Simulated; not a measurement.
# Amorphous Si₃N₄: density of states

Amorphous Si₃N₄. The cell has 84 atoms. It was melted and quenched with a machine-learned potential, then relaxed with the functional used here. Computed with PBE (a plane-wave cutoff of 420 eV and the Γ point alone). The curves show what each element contributes.

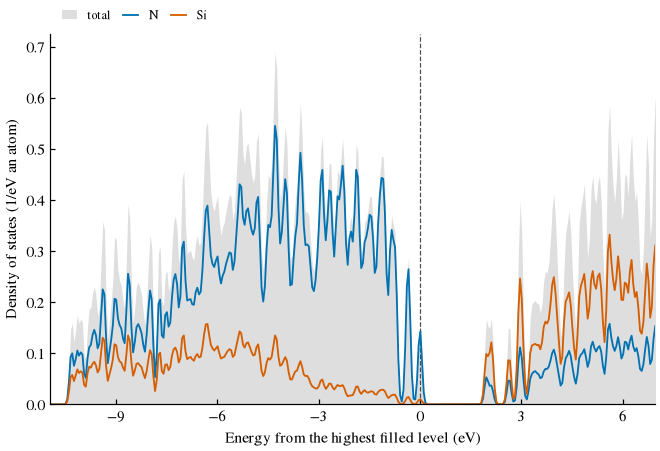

The gap between the highest filled and the lowest empty level is 2.0 eV. Only the Γ point was run; other k-points may narrow this a little. The uppermost 1.5 eV of filled states are almost all N p. Above the gap the curves fall short of the total, since atomic orbitals describe the empty states only in part. PBE as a rule gives too small a gap. Another cell of the same composition would give somewhat different levels, above all at the edges of the gap, where single levels can stand apart from the rest.

Measured cost: 3.4 s on 4 threads of AMD EPYC 9R45 (Zen 5), shared host (SCF and DOS, PBE, Si3N4, 84 atoms, k-mesh 1×1×1, cutoff 420 eV).
